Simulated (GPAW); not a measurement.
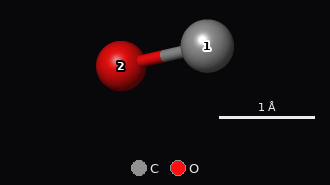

**Figure 1.** The structure as given in the input (ball-and-stick view, seen at an oblique angle; atoms are numbered from 1 in the order of the input). Bond lengths as drawn: C–O 1.13 Å.

# Geometry relaxation of CO

- system: CO, SMILES [C-]#[O+]
- method: PBEsol/real-space grid, RKS, dispersion D3(BJ), scalar-relativistic datasets (GPAW 26.7.0)

The geometry comes from this level: UFF from SMILES. Figures and captions count atoms from 1; the log counts them from 0 in places.

### Input file (gs.py)
```python
from ase import Atoms
from ase.calculators.mixing import SumCalculator
from ase.io import write
from ase.optimize.sciopt import SciPyFminCG
from dftd3.ase import DFTD3
from gpaw import GPAW, setup_paths
from gpaw.atom.configurations import parameters
from gpaw.atom.generator import Generator
from rdkit import Chem
from rdkit.Chem import AllChem

# Atomic positions
rd = Chem.AddHs(Chem.MolFromSmiles("[C-]#[O+]"))
AllChem.EmbedMolecule(rd, randomSeed=692)
AllChem.UFFOptimizeMolecule(rd)
mol = Atoms([a.GetSymbol() for a in rd.GetAtoms()], positions=rd.GetConformer().GetPositions())
write("start.xyz", mol)
mol.center(vacuum=4.5)

# PAW datasets for this functional
for symbol in ["C", "O"]:
    Generator(symbol, xcname="PBEsol", scalarrel=True, nofiles=True, txt=None).run(**parameters[symbol])
setup_paths.insert(0, ".")

# GPAW settings
calc = GPAW(mode="fd", h=0.16, xc="PBEsol", maxiter=120, legacy_gpaw=True, txt="-")
mol.calc = SumCalculator([DFTD3(method="PBEsol", damping="d3bj"), calc])

opt = SciPyFminCG(mol, trajectory="gs.traj")
converged = opt.run(fmax=0.05, steps=100)
print("Converged:", converged)
print(f"Final energy: {mol.get_potential_energy():.5f} eV")
write("relaxed.xyz", mol)
```

Run on 1 thread of AMD EPYC (Zen 3), 189 GiB of memory available, shared host.

Run as:
```bash
python3 gs.py
```

### Output
```
___ ___ ___ _ _ _
 |   |   |_  | | | |
 | | | | | . | | | |
 |__ |  _|___|_____|  26.7.0
 |___|_|

units:  Angstrom and eV
cores:  1
OpenMP: False

Versions:
  Python: 3.12.14
  ASE:    3.29.0
  Numpy:  2.5.5
  Scipy:  1.18.1
  Libxc:  7.0.0

Input parameters:
  h: 0.16
  maxiter: 120
  mode: fd
  xc: PBEsol

System changes: positions, numbers, cell, pbc, initial_charges, initial_magmoms

Initialize ...

species:
  C:
    name:    Carbon
    Z:       6.0
    valence: 4
    core:    2
    charge:  0.0  # [|e|]
    file:    C.PBEsol
    compensation charges:
      type: gauss
      rc: 0.20  # [Å]
      lmax: 2
    cutoffs:
      filter: 1.14  # [Å]
      core: 1.14  # [Å]
    projectors
    | kind |    occ | energy [eV] | rcut [Å] |
    |------|--------|-------------|----------|
    |   2s |  2.000 |     -13.648 |    0.635 |
    |   2p |  2.000 |      -5.232 |    0.635 |
    |    s |        |      13.563 |    0.635 |
    |    p |        |      21.979 |    0.635 |
    |    d |        |       0.000 |    0.635 |

    Using partial waves for C as LCAO basis

  O:
    name:    Oxygen
    Z:       8.0
    valence: 6
    core:    2
    charge:  0.0  # [|e|]
    file:    O.PBEsol
    compensation charges:
      type: gauss
      rc: 0.21  # [Å]
      lmax: 2
    cutoffs:
      filter: 1.17  # [Å]
      core: 0.83  # [Å]
    projectors
    | kind |    occ | energy [eV] | rcut [Å] |
    |------|--------|-------------|----------|
    |   2s |  2.000 |     -23.808 |    0.688 |
    |   2p |  4.000 |      -8.972 |    0.598 |
    |    s |        |       3.404 |    0.688 |
    |    p |        |      18.239 |    0.598 |
    |    d |        |       0.000 |    0.619 |

    Using partial waves for O as LCAO basis

Reference energy: -3056.928902  # eV

Spin-paired calculation

Convergence criteria:
 Maximum [total energy] change in last 3 cyles: 0.0005 eV / valence electron
 Maximum integral of absolute [dens]ity change: 0.0001 electrons / valence electron
 Maximum integral of absolute [eigenst]ate change: 4e-08 eV^2 / valence electron
 Maximum number of scf [iter]ations: 120
 (Square brackets indicate name in SCF output, whereas a 'c' in
 the SCF output indicates the quantity has converged.)

Symmetries present (total): 8

  ( 1  0  0)  ( 1  0  0)  ( 1  0  0)  ( 1  0  0)  ( 1  0  0)  ( 1  0  0)
  ( 0  1  0)  ( 0  1  0)  ( 0  0  1)  ( 0  0  1)  ( 0  0 -1)  ( 0  0 -1)
  ( 0  0  1)  ( 0  0 -1)  ( 0  1  0)  ( 0 -1  0)  ( 0  1  0)  ( 0 -1  0)

  ( 1  0  0)  ( 1  0  0)
  ( 0 -1  0)  ( 0 -1  0)
  ( 0  0  1)  ( 0  0 -1)

1 k-point (Gamma)
1 k-point in the irreducible part of the Brillouin zone
       k-points in crystal coordinates                weights
   0:     0.00000000    0.00000000    0.00000000          1/1

Wave functions: Uniform real-space grid
  Kinetic energy operator: 6*3+1=19 point O(h^6) finite-difference Laplacian
  ScaLapack parameters: grid=1x1, blocksize=None
  Wavefunction extrapolation:
    Improved wavefunction reuse through dual PAW basis

Occupation numbers: # Zero width

Eigensolver
   Davidson(niter=2)

Densities:
  Coarse grid: 64*56*56 grid
  Fine grid: 128*112*112 grid
  Total Charge: 0.000000

Density mixing:
  Method: separate
  Backend: msr1
  Linear mixing parameter: 0.05
  old densities: 10
  Width of damping distribution: 1.1
  Damping of long wavelength oscillations: 1  # (no daming)

Hamiltonian:
  XC and Coulomb potentials evaluated on a 128*112*112 grid
  Using the PBEsol Exchange-Correlation functional
  Interpolation: tri-quintic (5. degree polynomial)
  Poisson solver: FastPoissonSolver using
    Stencil: 6*3+1=19 point O(h^6) finite-difference Laplacian
    FFT axes: []
    FST axes: [np.int64(1), np.int64(2), np.int64(0)]

XC parameters: PBEsol with 2 nearest neighbor stencil

Memory estimate:
  Process memory now: 329.04 MiB
  Calculator: 126.81 MiB
    Density: 70.44 MiB
      Arrays: 38.72 MiB
      Localized functions: 2.64 MiB
      Mixer: 29.08 MiB
    Hamiltonian: 25.52 MiB
      Arrays: 25.33 MiB
      XC: 0.00 MiB
      Poisson: 0.00 MiB
      vbar: 0.19 MiB
    Wavefunctions: 30.85 MiB
      Arrays psit_nG: 11.63 MiB
      Eigensolver: 18.91 MiB
      Projections: 0.00 MiB
      Projectors: 0.31 MiB

Total number of cores used: 1

Number of atoms: 2
Number of atomic orbitals: 8
Number of bands in calculation: 8
Number of valence electrons: 10
Bands to converge: occupied

... initialized

Initializing position-dependent things.

Density initialized from atomic densities
Creating initial wave functions:
  8 bands from LCAO basis set

       .------------------------.
      /|                        |
     / |                        |
    /  |                        |
   /   |                        |
  /    |                        |
 *     |                        |
 |     |                        |
 |     |                        |
 |     |       O  C             |
 |     |                        |
 |     .------------------------.
 |    /                        /
 |   /                        /
 |  /                        /
 | /                        /
 |/                        /
 *------------------------*

Atomic positions and initial magnetic moments

Positions:
   0 C      5.628121    4.500000    4.500000    ( 0.0000,  0.0000,  0.0000)
   1 O      4.500000    4.500000    4.500000    ( 0.0000,  0.0000,  0.0000)

Unit cell:
           periodic     x           y           z      points  spacing
  1. axis:    no    10.128121    0.000000    0.000000    64     0.1583
  2. axis:    no     0.000000    9.000000    0.000000    56     0.1607
  3. axis:    no     0.000000    0.000000    9.000000    56     0.1607

  Lengths:  10.128121   9.000000   9.000000
  Angles:   90.000000  90.000000  90.000000

Effective grid spacing dv^(1/3) = 0.1599

iter:   1 00:00:09   -16.273310
iter:   2 00:00:12   -16.214477   +0.24  -0.90
iter:   3 00:00:16   -15.586236   +0.45  -0.94
iter:   4 00:00:19   -15.603193   +0.13  -1.37
iter:   5 00:00:22   -15.552658   -0.43  -1.55
iter:   6 00:00:25   -15.544196   -0.99  -2.02
iter:   7 00:00:29   -15.546106   -1.24  -2.59
iter:   8 00:00:32   -15.544671c  -2.03  -2.51
iter:   9 00:00:36   -15.544772c  -2.31  -3.25
iter:  10 00:00:39   -15.544777c  -3.29  -3.11
iter:  11 00:00:42   -15.544723c  -3.33  -3.06
iter:  12 00:00:45   -15.544725c  -3.96  -4.00
iter:  13 00:00:47   -15.544725c  -4.55  -4.20c
iter:  14 00:00:51   -15.544725c  -5.15  -4.79c
iter:  15 00:00:53   -15.544725c  -5.58  -4.91c
iter:  16 00:00:56   -15.544725c  -5.86  -4.97c
iter:  17 00:00:59   -15.544725c  -6.37  -5.07c
iter:  18 00:01:02   -15.544725c  -6.59  -5.26c
iter:  19 00:01:05   -15.544725c  -6.96  -5.39c
iter:  20 00:01:08   -15.544725c  -7.17  -5.34c
iter:  21 00:01:10   -15.544725c  -7.60c -5.31c

Converged after 21 iterations.

Dipole moment: (-0.050998, -0.000000, -0.000000) |e|*Ang

Energy contributions relative to reference atoms: (reference = -3056.928902)

Kinetic:        +18.858635
Potential:      -22.859843
External:        +0.000000
XC:             -11.947976
Entropy (-ST):   +0.000000
Local:           +0.404459
SIC:             +0.000000
--------------------------
Free energy:    -15.544725
Extrapolated:   -15.544725

 Band  Eigenvalues  Occupancy
    0    -29.24645    2.00000
    1    -14.07824    2.00000
    2    -11.87989    2.00000
    3    -11.87989    2.00000
    4     -8.96214    2.00000
    5     -1.98110    0.00000
    6     -1.98110    0.00000
    7      0.77094    0.00000

Fermi level: -5.47162

Gap: 6.981 eV
Transition (v -> c):
  (s=0, k=0, n=4, [0.00, 0.00, 0.00]) -> (s=0, k=0, n=5, [0.00, 0.00, 0.00])
No difference between direct/indirect transitions

Forces in eV/Ang:
  0 C     0.80712   -0.00000    0.00000
  1 O    -0.88123   -0.00000    0.00000

             Step     Time          Energy          fmax
SciPyFminCG:    0 00:01:10      -15.548314        0.881228
System changes: positions

Initializing position-dependent things.

Density initialized from wave functions
       .------------------------.
      /|                        |
     / |                        |
    /  |                        |
   /   |                        |
  /    |                        |
 *     |                        |
 |     |                        |
 |     |                        |
 |     |       O  C             |
 |     |                        |
 |     .------------------------.
 |    /                        /
 |   /                        /
 |  /                        /
 | /                        /
 |/                        /
 *------------------------*

Atomic positions and initial magnetic moments

Positions:
   0 C      5.639651    4.500000    4.500000    ( 0.0000,  0.0000,  0.0000)
   1 O      4.487411    4.500000    4.500000    ( 0.0000,  0.0000,  0.0000)

Unit cell:
           periodic     x           y           z      points  spacing
  1. axis:    no    10.128121    0.000000    0.000000    64     0.1583
  2. axis:    no     0.000000    9.000000    0.000000    56     0.1607
  3. axis:    no     0.000000    0.000000    9.000000    56     0.1607

  Lengths:  10.128121   9.000000   9.000000
  Angles:   90.000000  90.000000  90.000000

Effective grid spacing dv^(1/3) = 0.1599

iter:   1 00:01:14   -15.534176   -0.92
iter:   2 00:01:17   -15.534244   -1.78  -2.13
iter:   3 00:01:19   -15.532724c  -1.43  -2.14
iter:   4 00:01:22   -15.531206c  -2.22  -2.33
iter:   5 00:01:25   -15.531253c  -2.37  -2.91
iter:   6 00:01:28   -15.531212c  -3.54  -3.07
iter:   7 00:01:31   -15.531210c  -3.85  -3.57
iter:   8 00:01:35   -15.531210c  -4.74  -3.86
iter:   9 00:01:38   -15.531210c  -4.93  -4.16c
iter:  10 00:01:42   -15.531210c  -5.71  -4.39c
iter:  11 00:01:45   -15.531210c  -6.02  -4.45c
iter:  12 00:01:48   -15.531210c  -6.37  -5.16c
iter:  13 00:01:51   -15.531210c  -7.07  -5.49c
iter:  14 00:01:53   -15.531210c  -7.37  -5.73c
iter:  15 00:01:56   -15.531210c  -7.89c -5.93c

Converged after 15 iterations.

Dipole moment: (-0.034323, 0.000000, 0.000000) |e|*Ang

Energy contributions relative to reference atoms: (reference = -3056.928902)

Kinetic:        +15.550010
Potential:      -20.217901
External:        +0.000000
XC:             -11.270660
Entropy (-ST):   +0.000000
Local:           +0.407341
SIC:             +0.000000
--------------------------
Free energy:    -15.531210
Extrapolated:   -15.531210

 Band  Eigenvalues  Occupancy
    0    -28.90568    2.00000
    1    -14.08979    2.00000
    2    -11.67226    2.00000
    3    -11.67226    2.00000
    4     -9.01802    2.00000
    5     -2.21308    0.00000
    6     -2.21308    0.00000
    7      0.70563    0.00000

Fermi level: -5.61555

Gap: 6.805 eV
Transition (v -> c):
  (s=0, k=0, n=4, [0.00, 0.00, 0.00]) -> (s=0, k=0, n=5, [0.00, 0.00, 0.00])
No difference between direct/indirect transitions

Forces in eV/Ang:
  0 C    -1.86296    0.00000    0.00000
  1 O     1.91710    0.00000    0.00000

System changes: positions

Initializing position-dependent things.

Density initialized from wave functions
       .------------------------.
      /|                        |
     / |                        |
    /  |                        |
   /   |                        |
  /    |                        |
 *     |                        |
 |     |                        |
 |     |                        |
 |     |       O  C             |
 |     |                        |
 |     .------------------------.
 |    /                        /
 |   /                        /
 |  /                        /
 | /                        /
 |/                        /
 *------------------------*

Atomic positions and initial magnetic moments

Positions:
   0 C      5.631487    4.500000    4.500000    ( 0.0000,  0.0000,  0.0000)
   1 O      4.496325    4.500000    4.500000    ( 0.0000,  0.0000,  0.0000)

Unit cell:
           periodic     x           y           z      points  spacing
  1. axis:    no    10.128121    0.000000    0.000000    64     0.1583
  2. axis:    no     0.000000    9.000000    0.000000    56     0.1607
  3. axis:    no     0.000000    0.000000    9.000000    56     0.1607

  Lengths:  10.128121   9.000000   9.000000
  Angles:   90.000000  90.000000  90.000000

Effective grid spacing dv^(1/3) = 0.1599

iter:   1 00:01:59   -15.549062   -1.24
iter:   2 00:02:01   -15.549100   -2.09  -2.29
iter:   3 00:02:05   -15.548462c  -1.76  -2.30
iter:   4 00:02:08   -15.547692c  -2.52  -2.48
iter:   5 00:02:11   -15.547712c  -2.66  -3.05
iter:   6 00:02:13   -15.547691c  -3.84  -3.22
iter:   7 00:02:15   -15.547690c  -4.14  -3.73
iter:   8 00:02:18   -15.547690c  -5.09  -3.99
iter:   9 00:02:21   -15.547690c  -5.26  -4.28c
iter:  10 00:02:24   -15.547690c  -6.05  -4.55c
iter:  11 00:02:26   -15.547690c  -6.34  -4.61c
iter:  12 00:02:29   -15.547690c  -6.72  -5.27c
iter:  13 00:02:32   -15.547690c  -7.41c -5.77c

Converged after 13 iterations.

Dipole moment: (-0.046154, 0.000000, -0.000000) |e|*Ang

Energy contributions relative to reference atoms: (reference = -3056.928902)

Kinetic:        +17.854648
Potential:      -22.061630
External:        +0.000000
XC:             -11.746084
Entropy (-ST):   +0.000000
Local:           +0.405376
SIC:             +0.000000
--------------------------
Free energy:    -15.547690
Extrapolated:   -15.547690

 Band  Eigenvalues  Occupancy
    0    -29.14659    2.00000
    1    -14.08154    2.00000
    2    -11.81845    2.00000
    3    -11.81845    2.00000
    4     -8.97870    2.00000
    5     -2.04968    0.00000
    6     -2.04968    0.00000
    7      0.69922    0.00000

Fermi level: -5.51419

Gap: 6.929 eV
Transition (v -> c):
  (s=0, k=0, n=4, [0.00, 0.00, 0.00]) -> (s=0, k=0, n=5, [0.00, 0.00, 0.00])
No difference between direct/indirect transitions

Forces in eV/Ang:
  0 C    -0.01741    0.00000    0.00000
  1 O    -0.01989   -0.00000    0.00000

SciPyFminCG:    1 00:02:32      -15.551278        0.019886
Converged: True
Final energy: -15.55128 eV
```

### Trajectory as extended XYZ (Å, eV, eV/Å), 2 frames, from step=0 to step=1
```
2
Properties=species:S:1:pos:R:3:forces:R:3 step=0 energy=-15.54831
C     5.6281    4.5000    4.5000    0.8071   0.0000   0.0000
O     4.5000    4.5000    4.5000   -0.8812   0.0000   0.0000
2
Properties=species:S:1:pos:R:3:forces:R:3 step=1 energy=-15.55128
C     5.6315    4.5000    4.5000   -0.0174   0.0000   0.0000
O     4.4963    4.5000    4.5000   -0.0199   0.0000   0.0000
```

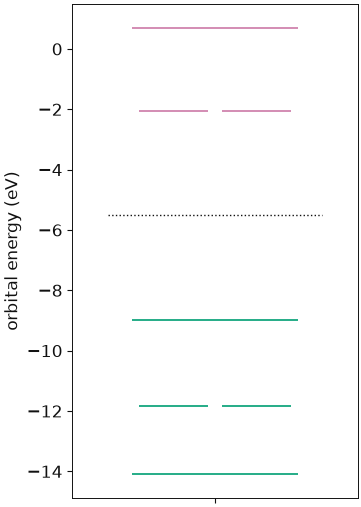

**Figure 2.** Orbital energies near the frontier; the dotted line parts filled from empty levels, and levels within 0.02 eV of each other stand side by side. Highest filled −8.98 eV, lowest empty −2.05 eV, 6.93 eV apart.

### Summary

| quantity | value |
| --- | --- |
| outcome | converged |
| energy relative to the program's reference atoms | −15.5513 eV |
| dispersion energy | −0.000132 hartree |
| largest force | 0.020 eV/Å |
| HOMO | −8.98 eV |
| LUMO | −2.05 eV |
| dipole moment | 0.22 D |
| wall time | 2.7 min |
| peak memory | 0.46 GiB |

### Notes

Further notes kept with the run: datasets made with stock radii, not tested.
